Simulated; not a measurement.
Run report: C₂H₄BIn, nudged elastic band

The run: nudged elastic band of C₂H₄BIn. Method and program: RKS B3LYP-D4/def2-mTZVP.

It belongs to a series of runs on one base structure; here: band between the two ends. Figures and captions count atoms from 1; the log counts them from 0 in places.

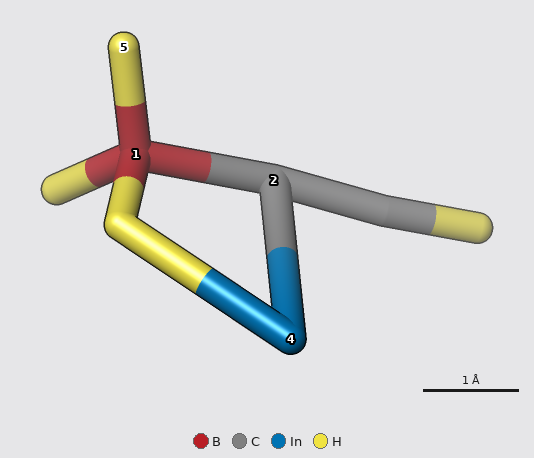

The starting structure (stick view, seen at a tilt; atoms are numbered from 1 in the order of the input). Sticks mark near contacts. Bond lengths as drawn: B–C 1.57 Å, B–H 1.20 to 1.28 Å, C–C 1.22 Å, C–H 1.06 Å, C–In 2.64 Å and H–In 2.22 Å.

**Input file**
```yaml
crystal:
  periodic: [false, false, false]
  atoms:
    - { symbol: B, position_ang: [-0.387011, 0.982769, -0.340256] }
    - { symbol: C, position_ang: [0.649795, -0.075006, 0.173902] }
    - { symbol: C, position_ang: [1.322489, -1.014924, 0.572155] }
    - { symbol: In, position_ang: [-1.385255, -1.758228, 0.11298] }
    - { symbol: H, position_ang: [-0.593311, 1.844513, 0.473901] }
    - { symbol: H, position_ang: [-0.123721, 1.371797, -1.447831] }
    - { symbol: H, position_ang: [2.028097, -1.731185, 0.92256] }
    - { symbol: H, position_ang: [-1.511093, 0.380263, -0.46741] }
basis:
  gaussian: { orbitals: def2-mTZVP }
hamiltonian:
  xc: b3lyp
  dispersion: d4
neb:
  order_check: false
  images: 7
  f_tol: 0.03
  max_iterations: 60
  final_atoms:
    - { symbol: B, position_ang: [-0.7403711, 0.85178606, -0.54304208] }
    - { symbol: C, position_ang: [0.41895922, 0.43874711, 0.35451076] }
    - { symbol: C, position_ang: [0.72124354, -0.87636692, 0.53008617] }
    - { symbol: In, position_ang: [-0.52324923, -2.48416717, -0.57174042] }
    - { symbol: H, position_ang: [1.01021647, 1.202741, 0.8690966] }
    - { symbol: H, position_ang: [-1.37266342, -0.00864942, -1.10465474] }
    - { symbol: H, position_ang: [1.56146659, -1.10321048, 1.19715042] }
    - { symbol: H, position_ang: [-1.07561207, 1.97911882, -0.73140572] }
  initial_path:
    images:
      - { positions_ang: [[-0.387011, 0.982769, -0.340256], [0.649795, -0.075006, 0.173902], [1.322489, -1.014924, 0.572155], [-1.385255, -1.758228, 0.11298], [-0.593311, 1.844513, 0.473901], [-0.123721, 1.371797, -1.447831], [2.028097, -1.731185, 0.92256], [-1.511093, 0.380263, -0.46741]] }
      - { positions_ang: [[-0.44335905, 0.99208778, -0.35441846], [0.6025425, -0.05562709, 0.16505108], [1.28276111, -0.98021134, 0.58252362], [-1.36910233, -1.78153859, 0.09230366], [-0.36631692, 1.70667753, 0.49894948], [-0.16307468, 1.40395856, -1.44457224], [2.00868646, -1.65294894, 0.96116736], [-1.5521471, 0.36760108, -0.5010035]] }
      - { positions_ang: [[-0.49970709, 1.00140657, -0.36858091], [0.55529, -0.03624818, 0.15620016], [1.24303323, -0.94549868, 0.59289224], [-1.35294967, -1.80484918, 0.07162733], [-0.13932284, 1.56884206, 0.52399795], [-0.20242835, 1.43612012, -1.44131348], [1.98927593, -1.57471287, 0.99977471], [-1.59320121, 0.35493917, -0.534597]] }
      - { positions_ang: [[-0.55605514, 1.01072535, -0.38274337], [0.5080375, -0.01686926, 0.14734924], [1.20330534, -0.91078602, 0.60326086], [-1.336797, -1.82815977, 0.05095099], [0.08767124, 1.43100659, 0.54904643], [-0.24178203, 1.46828168, -1.43805472], [1.96986539, -1.49647681, 1.03838207], [-1.63425531, 0.34227725, -0.56819051]] }
      - { positions_ang: [[-0.61240319, 1.02004413, -0.39690583], [0.460785, 0.00250965, 0.13849832], [1.16357745, -0.87607336, 0.61362949], [-1.32064433, -1.85147036, 0.03027466], [0.31466533, 1.29317112, 0.5740949], [-0.28113571, 1.50044324, -1.43479596], [1.95045486, -1.41824075, 1.07698943], [-1.67530942, 0.32961533, -0.60178401]] }
      - { positions_ang: [[-0.64439517, 0.97797961, -0.43343989], [0.45032856, 0.11156901, 0.19250143], [1.05299398, -0.87614675, 0.59274366], [-1.12129555, -2.00964457, -0.12022911], [0.48855311, 1.27056359, 0.64784533], [-0.55401763, 1.12317008, -1.35226066], [1.85320779, -1.33948318, 1.10702968], [-1.52538508, 0.7419912, -0.63418944]] }
      - { positions_ang: [[-0.67638715, 0.9359151, -0.46997395], [0.43987211, 0.22062838, 0.24650454], [0.9424105, -0.87622014, 0.57185783], [-0.92194678, -2.16781877, -0.27073288], [0.6624409, 1.24795606, 0.72159575], [-0.82689956, 0.74589691, -1.26972535], [1.75596072, -1.26072561, 1.13706992], [-1.37546075, 1.15436708, -0.66659487]] }
      - { positions_ang: [[-0.70837912, 0.89385058, -0.50650801], [0.42941567, 0.32968774, 0.30050765], [0.83182702, -0.87629353, 0.550972], [-0.722598, -2.32599297, -0.42123665], [0.83632868, 1.22534853, 0.79534618], [-1.09978149, 0.36862375, -1.18719004], [1.65871366, -1.18196804, 1.16711017], [-1.22553641, 1.56674295, -0.6990003]] }
      - { positions_ang: [[-0.7403711, 0.85178606, -0.54304208], [0.41895922, 0.43874711, 0.35451076], [0.72124354, -0.87636692, 0.53008617], [-0.52324923, -2.48416717, -0.57174042], [1.01021647, 1.202741, 0.8690966], [-1.37266342, -0.00864942, -1.10465474], [1.56146659, -1.10321048, 1.19715042], [-1.07561207, 1.97911882, -0.73140572]] }
```

Run on 2 threads of AMD EPYC (Zen 5), 16 GiB of memory available, shared host.

Launch command:
```bash
dft run input.yaml --threads 2 --pin off --max-ram 3072MiB --backend cpu --events-out ev --progress --plain --runs-dir out
```

**The program's output**
```
Engine: dft, x86_64-unknown-linux-gnu
Functional definition: B3LYP
  parameter a0 = 0.2
  parameter ax = 0.72
  parameter ac = 0.81
  exchange = (1 - a0 - ax)*slater_x + ax*b88_x + a0*exact_x
  correlation = (1 - ac)*vwn_rpa_c + ac*lyp_c
1175 factors; integrals over basis functions are off by at most 7.3e-4 eV
mean field evaluation 1: about -7981.6752 eV, gradient 5.6e1 eV
mean field evaluation 2: about -7926.3359 eV, gradient 1.2e2 eV
mean field evaluation 4: about -7989.9130 eV, gradient 2.1e1 eV
mean field evaluation 8: about -7991.1170 eV, gradient 3.9e-1 eV
mean field evaluation 16: about -7991.1174 eV, gradient 3.1e-5 eV
mean field -7991.11743749 eV, -293.6681492537 hartree, gradient 3.1e-5 eV, S^2 0.000000; 0 other end points of the search recorded, 0 dependent functions left out
the calculation of the forces begins
reference -7991.11770113 eV, -293.6681589425 hartree; 21, 21 occupied and 84, 84 virtual orbitals, 1175 factors
1175 factors; integrals over basis functions are off by at most 8.0e-4 eV
mean field evaluation 32: about -7990.9131 eV, gradient 7.4e-5 eV
mean field -7990.91306035 eV, -293.6606385326 hartree, gradient 7.4e-5 eV, S^2 0.000000; 0 other end points of the search recorded, 0 dependent functions left out
[... from here on the field's lines of each further geometry are left out, up to the last ...]
NEB iter   1: max|band force component| = 3.368e1 eV/Å  barrier→ = 12.0820 eV  barrier← = 11.8845 eV  Δτ_max = 0.1942 Å  (255 SCF iters)
NEB iter   2: max|band force component| = 1.009e1 eV/Å  barrier→ = 5.8603 eV  barrier← = 5.6628 eV  Δτ_max = 0.1987 Å  (225 SCF iters)
NEB iter   3: max|band force component| = 5.361e0 eV/Å  barrier→ = 3.2661 eV  barrier← = 3.0687 eV  Δτ_max = 0.1966 Å  (216 SCF iters)
NEB iter   4: max|band force component| = 2.331e0 eV/Å  barrier→ = 1.7338 eV  barrier← = 1.5363 eV  Δτ_max = 0.1956 Å  (218 SCF iters)
NEB iter   5: max|band force component| = 1.753e0 eV/Å  barrier→ = 1.2868 eV  barrier← = 1.0893 eV  Δτ_max = 0.2000 Å  (218 SCF iters)
NEB iter   6: max|band force component| = 2.232e0 eV/Å  barrier→ = 1.2091 eV  barrier← = 1.0116 eV  Δτ_max = 0.1006 Å  (217 SCF iters)
NEB iter   7: max|band force component| = 1.486e0 eV/Å  barrier→ = 1.1470 eV  barrier← = 0.9495 eV  Δτ_max = 0.1008 Å  (220 SCF iters)
NEB iter   8: max|band force component| = 1.118e0 eV/Å  barrier→ = 1.0645 eV  barrier← = 0.8670 eV  Δτ_max = 0.1002 Å  (219 SCF iters)
NEB iter   9: max|band force component| = 7.233e-1 eV/Å  barrier→ = 0.9366 eV  barrier← = 0.7392 eV  Δτ_max = 0.1007 Å  (215 SCF iters)
NEB iter  10: max|band force component| = 2.606e-1 eV/Å  barrier→ = 0.8653 eV  barrier← = 0.6679 eV  CI = image 4  Δτ_max = 0.0981 Å  (220 SCF iters)
NEB iter  11: max|band force component| = 4.931e-1 eV/Å  barrier→ = 0.9185 eV  barrier← = 0.7210 eV  CI = image 4  Δτ_max = 0.0500 Å  (215 SCF iters)
NEB iter  12: max|band force component| = 4.078e-1 eV/Å  barrier→ = 0.9096 eV  barrier← = 0.7121 eV  CI = image 4  Δτ_max = 0.0990 Å  (199 SCF iters)
NEB iter  13: max|band force component| = 5.154e-1 eV/Å  barrier→ = 0.8946 eV  barrier← = 0.6971 eV  CI = image 4  Δτ_max = 0.0496 Å  (217 SCF iters)
NEB iter  14: max|band force component| = 3.602e-1 eV/Å  barrier→ = 0.8847 eV  barrier← = 0.6872 eV  CI = image 4  Δτ_max = 0.0495 Å  (209 SCF iters)
NEB iter  15: max|band force component| = 3.099e-1 eV/Å  barrier→ = 0.8802 eV  barrier← = 0.6827 eV  CI = image 4  Δτ_max = 0.0986 Å  (197 SCF iters)
NEB iter  16: max|band force component| = 3.020e-1 eV/Å  barrier→ = 0.8757 eV  barrier← = 0.6783 eV  CI = image 4  Δτ_max = 0.0899 Å  (202 SCF iters)
NEB iter  17: max|band force component| = 1.939e-1 eV/Å  barrier→ = 0.8746 eV  barrier← = 0.6772 eV  CI = image 4  Δτ_max = 0.0577 Å  (216 SCF iters)
NEB iter  18: max|band force component| = 8.657e-2 eV/Å  barrier→ = 0.8717 eV  barrier← = 0.6743 eV  CI = image 4  Δτ_max = 0.0987 Å  (210 SCF iters)
NEB iter  19: max|band force component| = 3.133e-1 eV/Å  barrier→ = 0.8713 eV  barrier← = 0.6738 eV  CI = image 4  Δτ_max = 0.0492 Å  (199 SCF iters)
NEB iter  20: max|band force component| = 1.163e-1 eV/Å  barrier→ = 0.8724 eV  barrier← = 0.6749 eV  CI = image 4  Δτ_max = 0.0312 Å  (185 SCF iters)
NEB iter  21: max|band force component| = 1.191e-1 eV/Å  barrier→ = 0.8710 eV  barrier← = 0.6735 eV  CI = image 4  Δτ_max = 0.0158 Å  (185 SCF iters)
NEB iter  22: max|band force component| = 1.217e-1 eV/Å  barrier→ = 0.8709 eV  barrier← = 0.6734 eV  CI = image 4  Δτ_max = 0.0079 Å  (181 SCF iters)
NEB iter  23: max|band force component| = 4.728e-2 eV/Å  barrier→ = 0.8708 eV  barrier← = 0.6733 eV  CI = image 4  Δτ_max = 0.0158 Å  (158 SCF iters)
NEB iter  24: max|band force component| = 1.769e-1 eV/Å  barrier→ = 0.8708 eV  barrier← = 0.6733 eV  CI = image 4  Δτ_max = 0.0076 Å  (160 SCF iters)
the calculation of the forces begins
reference -7990.80363304 eV, -293.6566171531 hartree; 21, 21 occupied and 84, 84 virtual orbitals, 1175 factors
1175 factors; integrals over basis functions are off by at most 7.1e-4 eV
mean field -7990.26687359 eV, -293.6368916069 hartree, gradient 1.5e-5 eV, S^2 0.000000; 1 other end points of the search recorded, 0 dependent functions left out
the calculation of the forces begins
reference -7990.26714233 eV, -293.6369014832 hartree; 21, 21 occupied and 84, 84 virtual orbitals, 1175 factors
NEB iter  25: max|band force component| = 2.466e-2 eV/Å  barrier→ = 0.8708 eV  barrier← = 0.6733 eV  CI = image 4  Δτ_max = 0.0000 Å  (361 SCF iters)
```

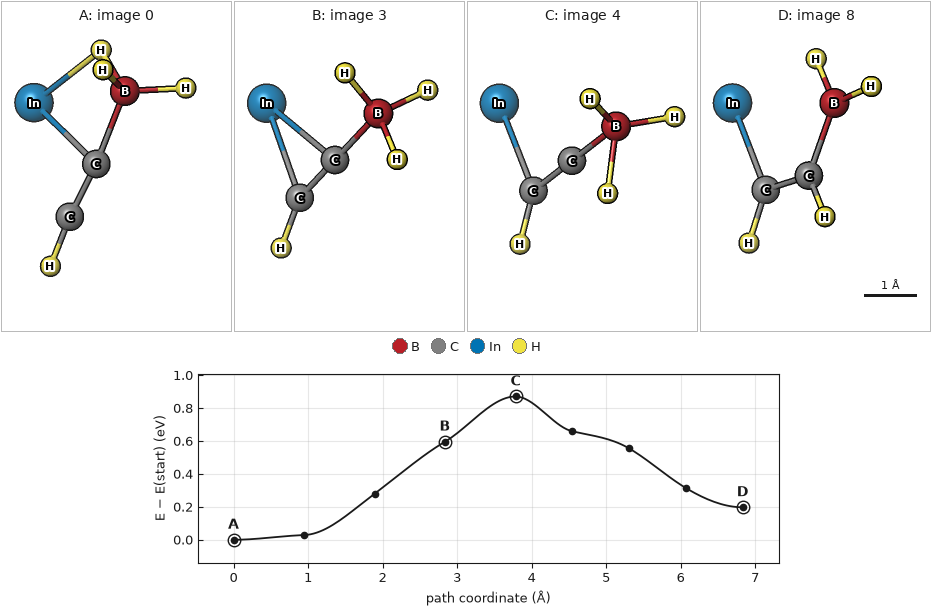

Images of the last band (counted from 0; ball-and-stick, seen at a tilt) above the energy along the path; the line is a cubic interpolation that uses the forces. The highest image is number 4, 0.871 eV above the start and 0.673 eV above the end (the climbing image); the end lies 0.197 eV above the start. The path is 6.84 Å long. The band converged in 25 iterations.

```
Total energy: -7990.56883688 eV, -293.6479885532 hartree
Atom 0 at    -0.594756     1.066810    -0.455954 Å, force    -0.002754    -0.000487    -0.000652 eV/Å
Atom 1 at     0.118507    -0.102539     0.088804 Å, force     0.002787     0.000881    -0.002578 eV/Å
Atom 2 at     0.741946    -1.119918     0.562996 Å, force    -0.002911    -0.000835     0.000005 eV/Å
Atom 3 at    -0.462788    -2.931019    -0.238332 Å, force     0.000341    -0.000108     0.000508 eV/Å
Atom 4 at     0.475386     1.322711     0.296421 Å, force     0.003252     0.001686     0.002910 eV/Å
Atom 5 at    -0.347677     1.421736    -1.569714 Å, force    -0.000627    -0.000506    -0.000261 eV/Å
Atom 6 at     1.623304    -1.134624     1.189250 Å, force     0.000227    -0.000020     0.000232 eV/Å
Atom 7 at    -1.553932     1.476842     0.126533 Å, force    -0.000316    -0.000611    -0.000163 eV/Å
Dipole moment:     0.193972    -0.834333     0.163470 e Å
this run last wrote the band of iteration 25 to [file]
```

**The last band as extended XYZ (Å, eV, eV/Å)**
```
8
Properties=species:S:1:pos:R:3:forces:R:3 image=0 energy=-7991.43935
B    -0.3870    0.9828   -0.3403   -0.0072  -0.0116   0.0053
C     0.6498   -0.0750    0.1739    0.0137  -0.0126   0.0075
C     1.3225   -1.0149    0.5722   -0.0076   0.0200  -0.0060
In   -1.3853   -1.7582    0.1130   -0.0033  -0.0107   0.0009
H    -0.5933    1.8445    0.4739    0.0025   0.0040  -0.0003
H    -0.1237    1.3718   -1.4478    0.0021   0.0037  -0.0050
H     2.0281   -1.7312    0.9226   -0.0050  -0.0002  -0.0019
H    -1.5111    0.3803   -0.4674    0.0047   0.0073  -0.0006
8
Properties=species:S:1:pos:R:3:forces:R:3 image=1 energy=-7991.41063
B    -0.4212    0.9448   -0.2831    0.0014  -0.0004  -0.0017
C     0.6297   -0.0826    0.2825    0.0029  -0.0006   0.0002
C     1.3403   -0.9964    0.6661    0.0044   0.0019   0.0004
In   -1.3035   -1.7073   -0.4602   -0.0092   0.0072   0.0055
H    -0.3764    2.0142    0.2651   -0.0072  -0.0005   0.0034
H    -0.3358    1.0235   -1.4898    0.0051   0.0013  -0.0005
H     2.0444   -1.7075    1.0284    0.0017  -0.0017  -0.0013
H    -1.5775    0.5112   -0.0090    0.0009  -0.0072  -0.0061
8
Properties=species:S:1:pos:R:3:forces:R:3 image=2 energy=-7991.15914
B    -0.4943    0.9878   -0.2714    0.0054  -0.0344   0.0084
C     0.4632   -0.1044    0.3067    0.0714  -0.0097   0.0460
C     1.1470   -1.0418    0.7053    0.0975   0.0452   0.0874
In   -0.8686   -2.0612   -0.6941   -0.1273   0.2767  -0.0807
H     0.0020    2.0441    0.0631   -0.0927   0.0588  -0.0671
H    -0.5197    0.9422   -1.4911   -0.0006  -0.1308  -0.0011
H     1.8764   -1.6671    1.1619    0.0362  -0.0876   0.0116
H    -1.6062    0.9004    0.2195    0.0100  -0.1181  -0.0046
8
Properties=species:S:1:pos:R:3:forces:R:3 image=3 energy=-7990.84310
B    -0.4919    1.0852   -0.3359    0.0413   0.0026   0.0261
C     0.2756   -0.1280    0.1931    0.0423  -0.0038   0.0272
C     0.8999   -1.1146    0.6208    0.0463   0.0009   0.0314
In   -0.6353   -2.6667   -0.4444   -0.0642   0.0844  -0.0443
H     0.2610    1.9132    0.1693   -0.0649   0.1928  -0.0438
H    -0.4423    1.1971   -1.5393   -0.0166  -0.0840  -0.0015
H     1.7252   -1.4934    1.1855    0.0239  -0.1116   0.0183
H    -1.5922    1.2071    0.1509   -0.0083  -0.0813  -0.0134
8
Properties=species:S:1:pos:R:3:forces:R:3 image=4 energy=-7990.56857
B    -0.5948    1.0668   -0.4560   -0.0028  -0.0005  -0.0007
C     0.1185   -0.1025    0.0888    0.0028   0.0009  -0.0026
C     0.7419   -1.1199    0.5630   -0.0029  -0.0008   0.0000
In   -0.4628   -2.9310   -0.2383    0.0003  -0.0001   0.0005
H     0.4754    1.3227    0.2964    0.0033   0.0017   0.0029
H    -0.3477    1.4217   -1.5697   -0.0006  -0.0005  -0.0003
H     1.6233   -1.1346    1.1892    0.0002   0.0000   0.0002
H    -1.5539    1.4768    0.1265   -0.0003  -0.0006  -0.0002
8
Properties=species:S:1:pos:R:3:forces:R:3 image=5 energy=-7990.78022
B    -0.7448    0.9473   -0.5980   -0.0303  -0.0197  -0.0197
C     0.2891    0.1652    0.1960    0.0342   0.0519   0.0204
C     0.7167   -1.0421    0.5844   -0.0043   0.0116  -0.0043
In   -0.5226   -2.7591   -0.1853   -0.0102   0.0355  -0.0097
H     0.8621    1.0691    0.5446    0.0763  -0.0520   0.0581
H    -0.5060    1.2926   -1.7150   -0.0327  -0.0146  -0.0190
H     1.6018   -1.0841    1.2204   -0.0034   0.0023  -0.0021
H    -1.6964    1.4111   -0.0470   -0.0295  -0.0150  -0.0237
8
Properties=species:S:1:pos:R:3:forces:R:3 image=6 energy=-7990.88431
B    -0.7318    0.9257   -0.6243    0.0056   0.0008   0.0012
C     0.3830    0.3197    0.2391    0.0303   0.0549   0.0243
C     0.7145   -0.9606    0.5205    0.0000   0.0220  -0.0377
In   -0.5340   -2.7268   -0.1762    0.0216   0.0096  -0.0681
H     0.9510    1.1141    0.7484    0.0166   0.0133   0.1128
H    -0.8280    0.7250   -1.7967   -0.1060  -0.1751  -0.0089
H     1.5482   -1.0883    1.2195   -0.0278  -0.0157  -0.0022
H    -1.5029    1.6913   -0.1302    0.0598   0.0902  -0.0214
8
Properties=species:S:1:pos:R:3:forces:R:3 image=7 energy=-7991.12535
B    -0.7197    0.8894   -0.6013    0.0036  -0.0094   0.0158
C     0.4484    0.4139    0.2622    0.0193   0.0354   0.0186
C     0.7120   -0.8971    0.5010    0.0016   0.0209  -0.0151
In   -0.5569   -2.6282   -0.3173    0.0172   0.0341  -0.1057
H     1.0228    1.1692    0.8075    0.0088   0.0177   0.0524
H    -1.1192    0.2337   -1.5212   -0.0953  -0.1626   0.1059
H     1.4965   -1.0958    1.2426   -0.0238  -0.0094   0.0081
H    -1.2839    1.9148   -0.3735    0.0687   0.0733  -0.0800
8
Properties=species:S:1:pos:R:3:forces:R:3 image=8 energy=-7991.24188
B    -0.7404    0.8518   -0.5430    0.0023  -0.0054   0.0020
C     0.4190    0.4387    0.3545   -0.0066   0.0067  -0.0024
C     0.7212   -0.8764    0.5301   -0.0002  -0.0007  -0.0018
In   -0.5232   -2.4842   -0.5717    0.0023  -0.0005   0.0031
H     1.0102    1.2027    0.8691   -0.0012  -0.0057   0.0015
H    -1.3727   -0.0086   -1.1047   -0.0012   0.0037  -0.0003
H     1.5615   -1.1032    1.1971    0.0033  -0.0009  -0.0002
H    -1.0756    1.9791   -0.7314    0.0014   0.0029  -0.0019
```

**Results in brief**

- outcome: converged
- highest image above the start: 0.871 eV
- highest image above the end: 0.673 eV
- wall time: 3.3 min (CPU time 6.3 min)
- peak memory: 0.26 GiB

Whether the highest image is a saddle point, and of what order, was not checked.
